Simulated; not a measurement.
# Amorphous C: valence band and core levels, part 4 of 7

Aim: make a small model of amorphous C and see how disorder spreads its core levels and valence spectrum.

DFT, LDA, plane-wave PAW, scalar-relativistic; PAW set soft_1.

So far. Step 4 (Dynamics at 1925 K): Beyond half the shortest lattice vector, 3.4 Å, g(r) counts periodic images.

### Step 5. Dynamics at 300 K

A short run with the thermostat set to 300 K, starting from rest and too brief to equilibrate, lets it settle further; the cutoff and mesh are cut down, since only a plausible structure is wanted.

Input file input.yaml:

```yaml
crystal:
  lattice:
    - [6.8554839657, 0.0, 0.0]
    - [0.0, 6.8554839657, 0.0]
    - [0.0, 0.0, 6.8554839657]
  atoms:
    - { symbol: C, position: [-0.1264255163, 0.3598949786, 0.8215163532] }
    - { symbol: C, position: [0.5115474699, 0.4026814473, 0.668386746] }
    - { symbol: C, position: [0.4517314628, 0.5654362866, 0.5594712578] }
    - { symbol: C, position: [0.003272876, 0.5418369196, 0.5082138434] }
    - { symbol: C, position: [0.3570425756, 0.905698424, 0.6682222472] }
    - { symbol: C, position: [0.8325044514, 0.500639618, 0.6672534488] }
    - { symbol: C, position: [0.7120587998, 0.604979558, 0.0742672461] }
    - { symbol: C, position: [1.0971075621, 0.3684211343, 0.4341427403] }
    - { symbol: C, position: [0.9040636766, 0.882822674, 0.3042739683] }
    - { symbol: C, position: [0.6904893157, 0.1238130342, 0.4812709453] }
    - { symbol: C, position: [0.239255638, 1.0496547602, 0.561765964] }
    - { symbol: C, position: [0.6552081458, 1.2012251261, 0.2427157493] }
    - { symbol: C, position: [0.8368786936, 1.264886293, 0.1609268499] }
    - { symbol: C, position: [0.779555009, 0.6987418521, 0.3220062996] }
    - { symbol: C, position: [0.2754961852, 0.9731649756, 0.1709404467] }
    - { symbol: C, position: [0.3859983326, 0.8453884192, 0.0481783762] }
    - { symbol: C, position: [0.4870092595, 1.3344802358, 0.185049001] }
    - { symbol: C, position: [0.814376049, 0.380880671, 1.007783241] }
    - { symbol: C, position: [0.4502346485, 0.8755434249, 0.8641750145] }
    - { symbol: C, position: [0.2646848915, 0.2768953002, 0.1104865085] }
    - { symbol: C, position: [0.23859975, 1.2899799219, -0.1197034843] }
    - { symbol: C, position: [0.2969221838, 0.6931300654, 0.6006461214] }
    - { symbol: C, position: [1.0790143888, 0.8037276871, 0.1975315857] }
    - { symbol: C, position: [0.6095646235, 0.743643403, 0.4872449632] }
    - { symbol: C, position: [0.3618432188, 0.645122559, 0.124921577] }
    - { symbol: C, position: [0.9426038124, 0.8261791731, 0.6965340584] }
    - { symbol: C, position: [0.9518200328, 1.0138358325, 0.810421013] }
    - { symbol: C, position: [0.5264309212, 0.5355468301, 0.0980924065] }
    - { symbol: C, position: [0.37008997, 1.2848428348, 0.7402328318] }
    - { symbol: C, position: [0.8284327264, 1.0367533652, 1.1461921919] }
    - { symbol: C, position: [0.7585769785, 0.7041562931, 0.67775002] }
    - { symbol: C, position: [0.3404255102, 1.0114876959, 0.3785953518] }
    - { symbol: C, position: [0.1054530559, 0.6914636946, 0.5861160253] }
    - { symbol: C, position: [1.1247462702, 0.3785265868, 0.2370889091] }
    - { symbol: C, position: [-0.1079727849, 1.0162878684, 0.4886594588] }
    - { symbol: C, position: [0.0185726821, 1.2024913191, 0.773404082] }
    - { symbol: C, position: [0.1542806943, 0.6114620907, 0.1567996853] }
    - { symbol: C, position: [0.6750524784, 0.7881888603, 0.9047804706] }
    - { symbol: C, position: [0.0600609738, 1.1638422091, 0.5579339891] }
    - { symbol: C, position: [0.8123345127, 0.9546445535, 0.9486695441] }
    - { symbol: C, position: [0.5381988957, 0.9521485572, 0.4755100402] }
    - { symbol: C, position: [0.7024675871, 1.3249182814, 0.6589510282] }
kpoints:
  mp_grid: { grid: [1, 1, 1] }
scf:
  occupations: { method: fermi_dirac, width: 0.1 }
  n_extra_bands: 27
hamiltonian:
  xc: lda
  pseudopotentials: { kind: paw, paw: { folder: soft_1 }, xc_functional: pbe }
output:
  forces: true
basis:
  ecutwfc: 320
md:
  timestep: 1.5
  n_steps: 264
  ensemble: nvt_langevin
  temperature: 300
  seed: 2
```

Started as:

```console
dft run input.yaml --threads 8 --pin off --max-ram 23552MiB --backend cpu --events-out ev --progress --plain --runs-dir out
```

Numbers of over 12 decimals in the logs are rounded to 6 here.

The program printed:

```text
[...]
Crystal: 42 atoms, lattice volume = 322.192 Å³
Basis set: ecut = 320 eV, 4139 PW (Γ)
Bands: 111, of which v1, the nominal top of the filled ones, is band 84 counted from 1 (83 counted from 0)
Symmetry: 1 space group operations
k-points: 1
[...]
SCF iter   1: F=—  HF=-10175.369593 eV  |F-HF|=—  |Δ(HF+E_count)|=         —  Δρ=1.21e-1  dr2=4.15e1  ethr=3.10e-3  ⟨swp⟩=6.0  Hψ=458  notcnv=0  defer=5
[...]
SCF iter   9: F=-10159.085317 eV  HF=-10159.085317 eV  |F-HF|=7.72e-9  |Δ(HF+E_count)|=   1.73e-8  Δρ=2.68e-6  dr2=2.60e-8  ethr=2.50e-11  ⟨swp⟩=4.0  Hψ=370  notcnv=0
SCF 1 converged in 9 iterations: F = -10159.085317 eV  dr2 = 2.60e-8
[...]
md step     0: t =     0.00 fs  T =     0.0 K  F+E_penalty+E_count = -10159.08531725 eV  E_kin = 0.000000 eV  (9 SCF iters)
[...]
SCF iter   6: F=-10159.648159 eV  HF=-10159.648160 eV  |F-HF|=5.02e-10  |Δ(HF+E_count)|=   1.39e-9  Δρ=6.68e-7  dr2=1.98e-9  ethr=1.73e-11  ⟨swp⟩=1.0  Hψ=336  notcnv=0
SCF 2 converged in 6 iterations: F = -10159.648159 eV  dr2 = 1.98e-9
md step     1: t =     1.50 fs  T =   117.4 K  F+E_penalty+E_count = -10159.64815950 eV  E_kin = 0.637477 eV  (6 SCF iters)
[...]
SCF iter   6: F=-10161.145379 eV  HF=-10161.145379 eV  |F-HF|=4.09e-9  |Δ(HF+E_count)|=   1.67e-8  Δρ=1.88e-6  dr2=1.52e-8  ethr=2.50e-11  ⟨swp⟩=4.0  Hψ=350  notcnv=0
SCF 3 converged in 6 iterations: F = -10161.145379 eV  dr2 = 1.52e-8
[...]
md step     2: t =     3.00 fs  T =   400.6 K  F+E_penalty+E_count = -10161.14537886 eV  E_kin = 2.174696 eV  (6 SCF iters)
[... from here on, the SCF cycles and remarks between the steps are left out ...]
md step     3: t =     4.50 fs  T =   771.0 K  F+E_penalty+E_count = -10163.13913469 eV  E_kin = 4.185583 eV  (7 SCF iters)
md step     4: t =     6.00 fs  T =  1088.8 K  F+E_penalty+E_count = -10165.11044613 eV  E_kin = 5.911146 eV  (7 SCF iters)
md step     5: t =     7.50 fs  T =  1349.0 K  F+E_penalty+E_count = -10166.64087252 eV  E_kin = 7.323565 eV  (5 SCF iters)
md step     6: t =     9.00 fs  T =  1498.9 K  F+E_penalty+E_count = -10167.49920834 eV  E_kin = 8.137611 eV  (5 SCF iters)
md step     7: t =    10.50 fs  T =  1503.2 K  F+E_penalty+E_count = -10167.72253476 eV  E_kin = 8.160736 eV  (5 SCF iters)
md step     8: t =    12.00 fs  T =  1454.1 K  F+E_penalty+E_count = -10167.58860538 eV  E_kin = 7.894368 eV  (6 SCF iters)
md step     9: t =    13.50 fs  T =  1361.5 K  F+E_penalty+E_count = -10167.40732236 eV  E_kin = 7.391296 eV  (5 SCF iters)
md step    10: t =    15.00 fs  T =  1316.7 K  F+E_penalty+E_count = -10167.30879970 eV  E_kin = 7.148170 eV  (8 SCF iters)
md step    11: t =    16.50 fs  T =  1289.9 K  F+E_penalty+E_count = -10167.18605879 eV  E_kin = 7.002984 eV  (5 SCF iters)
md step    12: t =    18.00 fs  T =  1189.1 K  F+E_penalty+E_count = -10166.90022775 eV  E_kin = 6.455768 eV  (8 SCF iters)
md step    13: t =    19.50 fs  T =  1093.6 K  F+E_penalty+E_count = -10166.48621831 eV  E_kin = 5.937074 eV  (7 SCF iters)
md step    14: t =    21.00 fs  T =  1017.4 K  F+E_penalty+E_count = -10166.07415309 eV  E_kin = 5.523162 eV  (7 SCF iters)
md step    15: t =    22.50 fs  T =   928.7 K  F+E_penalty+E_count = -10165.79673919 eV  E_kin = 5.041998 eV  (7 SCF iters)
md step    16: t =    24.00 fs  T =   894.7 K  F+E_penalty+E_count = -10165.73374100 eV  E_kin = 4.857224 eV  (7 SCF iters)
md step    17: t =    25.50 fs  T =   915.9 K  F+E_penalty+E_count = -10165.84873949 eV  E_kin = 4.972292 eV  (7 SCF iters)
md step    18: t =    27.00 fs  T =   933.0 K  F+E_penalty+E_count = -10166.01808174 eV  E_kin = 5.065245 eV  (7 SCF iters)
md step    19: t =    28.50 fs  T =   942.0 K  F+E_penalty+E_count = -10166.15869994 eV  E_kin = 5.113958 eV  (7 SCF iters)
md step    20: t =    30.00 fs  T =   927.2 K  F+E_penalty+E_count = -10166.23459008 eV  E_kin = 5.033587 eV  (9 SCF iters)
md step    21: t =    31.50 fs  T =   909.1 K  F+E_penalty+E_count = -10166.25182402 eV  E_kin = 4.935461 eV  (7 SCF iters)
md step    22: t =    33.00 fs  T =   884.9 K  F+E_penalty+E_count = -10166.26647610 eV  E_kin = 4.803826 eV  (7 SCF iters)
md step    23: t =    34.50 fs  T =   864.5 K  F+E_penalty+E_count = -10166.34709065 eV  E_kin = 4.693299 eV  (7 SCF iters)
md step    24: t =    36.00 fs  T =   877.2 K  F+E_penalty+E_count = -10166.60734487 eV  E_kin = 4.762413 eV  (7 SCF iters)
md step    25: t =    37.50 fs  T =   945.5 K  F+E_penalty+E_count = -10167.02637091 eV  E_kin = 5.133249 eV  (7 SCF iters)
md step    26: t =    39.00 fs  T =  1000.3 K  F+E_penalty+E_count = -10167.36775562 eV  E_kin = 5.430528 eV  (6 SCF iters)
md step    27: t =    40.50 fs  T =   983.3 K  F+E_penalty+E_count = -10167.44979089 eV  E_kin = 5.338305 eV  (6 SCF iters)
md step    28: t =    42.00 fs  T =   923.6 K  F+E_penalty+E_count = -10167.27346853 eV  E_kin = 5.014071 eV  (6 SCF iters)
md step    29: t =    43.50 fs  T =   872.0 K  F+E_penalty+E_count = -10166.97997181 eV  E_kin = 4.733990 eV  (7 SCF iters)
md step    30: t =    45.00 fs  T =   796.3 K  F+E_penalty+E_count = -10166.67105615 eV  E_kin = 4.323030 eV  (9 SCF iters)
md step    31: t =    46.50 fs  T =   737.8 K  F+E_penalty+E_count = -10166.42618877 eV  E_kin = 4.005667 eV  (6 SCF iters)
md step    32: t =    48.00 fs  T =   722.5 K  F+E_penalty+E_count = -10166.30547155 eV  E_kin = 3.922355 eV  (6 SCF iters)
md step    33: t =    49.50 fs  T =   723.3 K  F+E_penalty+E_count = -10166.31984808 eV  E_kin = 3.926743 eV  (6 SCF iters)
md step    34: t =    51.00 fs  T =   730.0 K  F+E_penalty+E_count = -10166.50535515 eV  E_kin = 3.963002 eV  (6 SCF iters)
md step    35: t =    52.50 fs  T =   769.0 K  F+E_penalty+E_count = -10166.82270699 eV  E_kin = 4.174954 eV  (6 SCF iters)
md step    36: t =    54.00 fs  T =   850.3 K  F+E_penalty+E_count = -10167.12596011 eV  E_kin = 4.616357 eV  (7 SCF iters)
md step    37: t =    55.50 fs  T =   865.8 K  F+E_penalty+E_count = -10167.27190092 eV  E_kin = 4.700498 eV  (7 SCF iters)
md step    38: t =    57.00 fs  T =   838.3 K  F+E_penalty+E_count = -10167.25932104 eV  E_kin = 4.551183 eV  (7 SCF iters)
md step    39: t =    58.50 fs  T =   814.1 K  F+E_penalty+E_count = -10167.23702457 eV  E_kin = 4.419756 eV  (7 SCF iters)
[...]
md step    65: t =    97.50 fs  T =   624.4 K  F+E_penalty+E_count = -10167.90966462 eV  E_kin = 3.389827 eV  (7 SCF iters)
md step    66: t =    99.00 fs  T =   630.7 K  F+E_penalty+E_count = -10167.98303802 eV  E_kin = 3.424227 eV  (7 SCF iters)
md step    67: t =   100.50 fs  T =   656.5 K  F+E_penalty+E_count = -10168.13523407 eV  E_kin = 3.564143 eV  (7 SCF iters)
md step    68: t =   102.00 fs  T =   663.3 K  F+E_penalty+E_count = -10168.34257548 eV  E_kin = 3.600820 eV  (7 SCF iters)
md step    69: t =   103.50 fs  T =   726.9 K  F+E_penalty+E_count = -10168.54433200 eV  E_kin = 3.946031 eV  (7 SCF iters)
md step    70: t =   105.00 fs  T =   720.8 K  F+E_penalty+E_count = -10168.65819432 eV  E_kin = 3.913197 eV  (9 SCF iters)
md step    71: t =   106.50 fs  T =   688.4 K  F+E_penalty+E_count = -10168.64692348 eV  E_kin = 3.737403 eV  (7 SCF iters)
md step    72: t =   108.00 fs  T =   665.4 K  F+E_penalty+E_count = -10168.58719792 eV  E_kin = 3.612216 eV  (6 SCF iters)
md step    73: t =   109.50 fs  T =   651.8 K  F+E_penalty+E_count = -10168.54324862 eV  E_kin = 3.538399 eV  (6 SCF iters)
md step    74: t =   111.00 fs  T =   639.2 K  F+E_penalty+E_count = -10168.50219734 eV  E_kin = 3.470052 eV  (7 SCF iters)
md step    75: t =   112.50 fs  T =   621.9 K  F+E_penalty+E_count = -10168.44719454 eV  E_kin = 3.376010 eV  (7 SCF iters)
SCF iter   1: F=—  HF=-10168.374677 eV  |F-HF|=—  |Δ(HF+E_count)|=         —  Δρ=7.25e-4  dr2=1.35e-3  ethr=7.51e-6  ⟨swp⟩=3.0  Hψ=266  notcnv=0  defer=13
[...]
SCF iter   6: F=-10168.374164 eV  HF=-10168.374164 eV  |F-HF|=2.19e-8  |Δ(HF+E_count)|=   8.43e-8  Δρ=3.81e-6  dr2=3.59e-8  ethr=2.50e-11  ⟨swp⟩=3.0  Hψ=442  notcnv=0
SCF 77 converged in 6 iterations: F = -10168.374164 eV  dr2 = 3.59e-8
md step    76: t =   114.00 fs  T =   598.3 K  F+E_penalty+E_count = -10168.37416363 eV  E_kin = 3.248280 eV  (6 SCF iters)
SCF iter   1: F=—  HF=-10168.300666 eV  |F-HF|=—  |Δ(HF+E_count)|=         —  Δρ=7.22e-4
```

Elapsed: 92 s, on 8 threads of Arm Neoverse V1, shared host; peak memory 0.39 GiB; 9.3 min of CPU time.

The trajectory, sampled:

```tsv
time (fs)	T (K)	potential (meV/atom)
0.0	0	0.0
27.0	933	-165.1
52.5	769	-184.2
79.5	713	-206.5
105.0	721	-227.9
132.0	603	-227.4
159.0	465	-228.2
184.5	423	-236.6
211.5	397	-244.7
237.0	396	-248.0
264.0	371	-249.7
291.0	357	-254.0
316.5	384	-260.4
343.5	304	-249.5
369.0	329	-253.1
396.0	277	-255.9
```

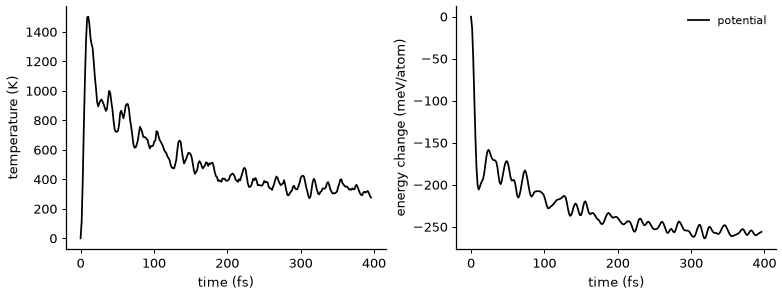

Temperature and energies against time.

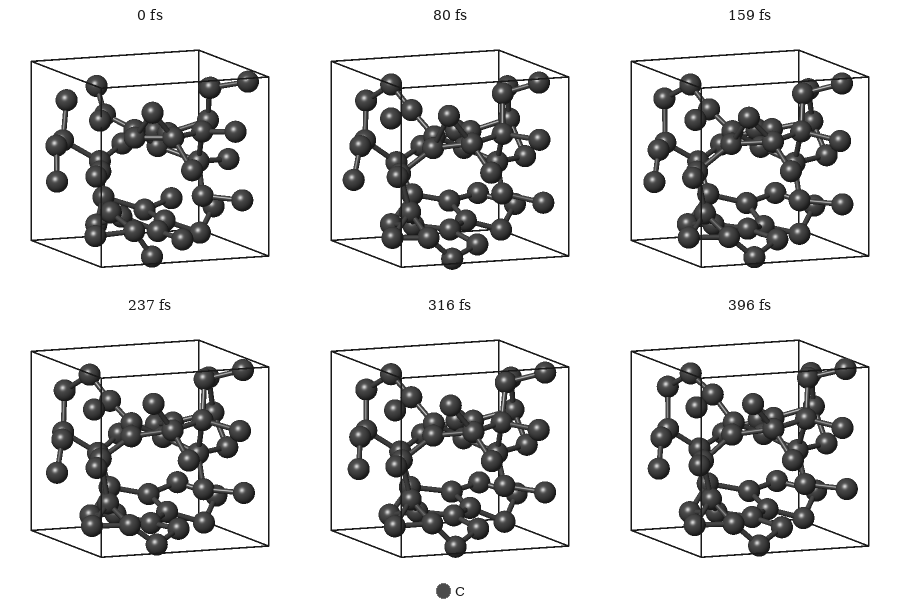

6 frames of the run. Bonds to atoms that aren't drawn are left out.

Mean square displacement at the end: C 0.050 Å².

The pair distribution g(r), C–C has structure finer than the step of the table below, so its rows give means over 0.25 Å, whole bins alone (the curve runs from 0.0300 to 4.77 Å). Peaks (Å: height): 1.590: 4.43, 2.549: 2.05, 3.869: 1.29.

From the last frames. The pair distribution g(r), C–C by r; means over each step:

```tsv
r (Å)	pair distribution g(r), C–C
1.00	0
1.25	0.386
1.50	2.56
1.75	0.578
2.00	0.0936
2.25	0.411
2.50	1.65
2.75	1.28
3.00	0.869
3.25	0.887
3.50	0.982
3.75	1.16
4.00	1.02
4.25	0.956
4.50	1.02
```

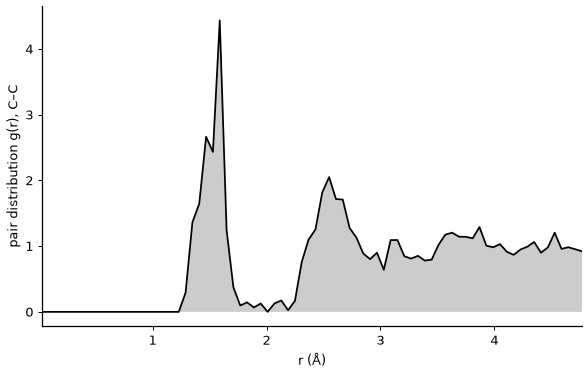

Pair distribution g(r), C–C, plotted against r.

Beyond half the shortest lattice vector, 3.4 Å, g(r) counts periodic images.

This step gave:

| Item | Value |
| --- | --- |
| free energy | -10169.8326 eV |
| energy at zero smearing | -10169.8208 eV |
| smearing term TS | 0.02361 eV |
| Fermi energy | 8.910 eV |
| gap by band count | 0.9068 eV |

(Continued in part 5 of 7.)

[Logs are printed without paths, hosts, clocks, repeated set-up lines and the standing remarks that a program may print on its own settings, such as how far it seeks lower states.]

[Hosts, paths, dates, database ids (printed as entryN), source tags and the programs' standing remarks are cut or masked in the printed files.]

[Maps of the electrostatic potential energy from the program leave out the sawtooth potential of an applied field or a dipole correction, so their vacuum need not be flat; work functions include it.]
